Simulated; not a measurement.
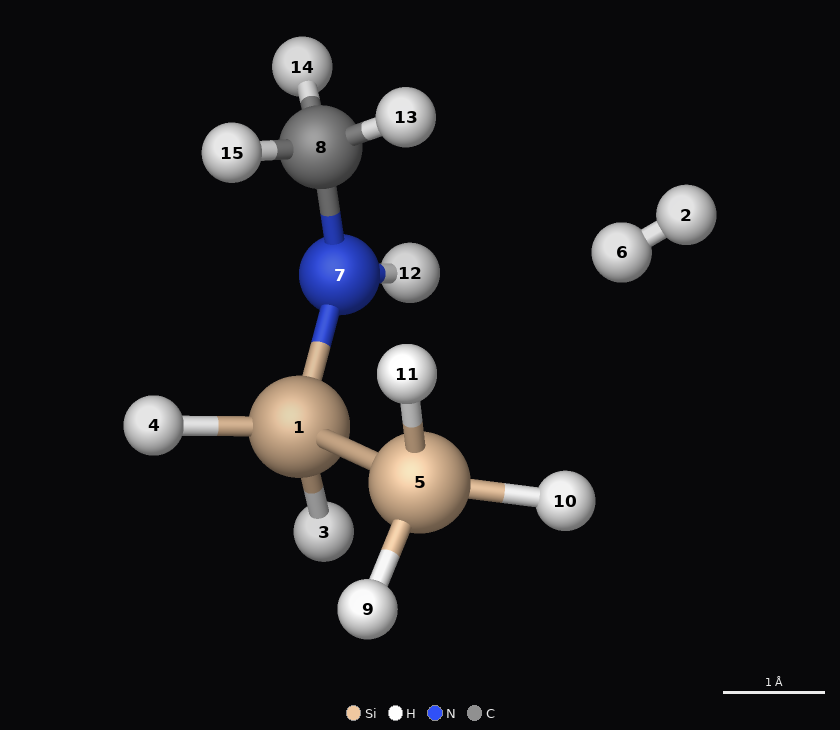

The atoms are numbered. The computed structure is the end point of a PBE0-D4/def2-TZVP optimisation. No frequency run is at hand to confirm it as a minimum.

Give these bond angles: H3–Si1–Si5, H3–Si1–N7, H4–Si1–Si5, H4–Si1–N7, Si5–Si1–N7, Si1–Si5–H9, Si1–Si5–H10, Si1–Si5–H11, Si1–N7–C8, Si1–N7–H12, C8–N7–H12, N7–C8–H13, N7–C8–H14, N7–C8–H15.

```json
{"angle": "H3–Si1–Si5", "degrees": "109.0"}
{"angle": "H3–Si1–N7", "degrees": "107.0"}
{"angle": "H4–Si1–Si5", "degrees": "107.1"}
{"angle": "H4–Si1–N7", "degrees": "108.7"}
{"angle": "Si5–Si1–N7", "degrees": "115.4"}
{"angle": "Si1–Si5–H9", "degrees": "110.9"}
{"angle": "Si1–Si5–H10", "degrees": "111.3"}
{"angle": "Si1–Si5–H11", "degrees": "110.7"}
{"angle": "Si1–N7–C8", "degrees": "123.4"}
{"angle": "Si1–N7–H12", "degrees": "118.3"}
{"angle": "C8–N7–H12", "degrees": "114.2"}
{"angle": "N7–C8–H13", "degrees": "113.8"}
{"angle": "N7–C8–H14", "degrees": "110.9"}
{"angle": "N7–C8–H15", "degrees": "109.5"}
```

Cost: the PBE0-D4/def2-TZVP run behind this (15 atoms in its input) needed 68 s of wall time on 8 threads of Arm Neoverse V1. The command was `dft run in.yaml --threads 8 --pin off --events-out ev --progress --plain --max-ram 19148MiB`. The host was shared with other jobs. The program was a development build.
